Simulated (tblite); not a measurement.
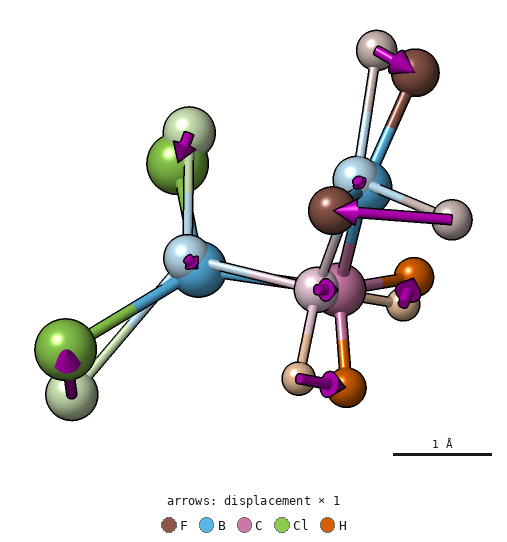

A relaxation of CH₂B₂Cl₂F₂. The starting structure is drawn faded, the final one solid; purple arrows show the displacements, at their true length. The two geometries are superimposed by the best rigid fit.

The picture is a ball-and-stick view, seen from a free direction.

These are results of GFN2-xTB geometry optimisation, gas phase (tblite), not measurements. 

What happened in the run?

The energy falls by 37.4 kcal/mol in 93 geometry steps. The atom that moves furthest after the best rigid fit is an F atom (1.24 Å). By element the largest moves are F 1.24 Å, Cl 0.94 Å, H 0.66 Å, C 0.31 Å, B 0.18 Å. Near-neighbour distances that change, for instance: B–F 1.470 → 1.314 Å, B–Cl 1.859 → 1.713 Å, B–F 1.446 → 1.314 Å, C–H 1.127 → 1.090 Å. Among the angles between lasting bonds that change: F–B–C 115.3° → 122.8°, F–B–C 116.8° → 122.8°, B–C–H 115.0° → 109.9°.

Cost: the GFN2-xTB geometry optimisation behind this (9 atoms in its input) needed 0.46 s on one thread of Arm Neoverse V2, with a peak memory of 0.18 GiB. The host was shared, so the time is rough.
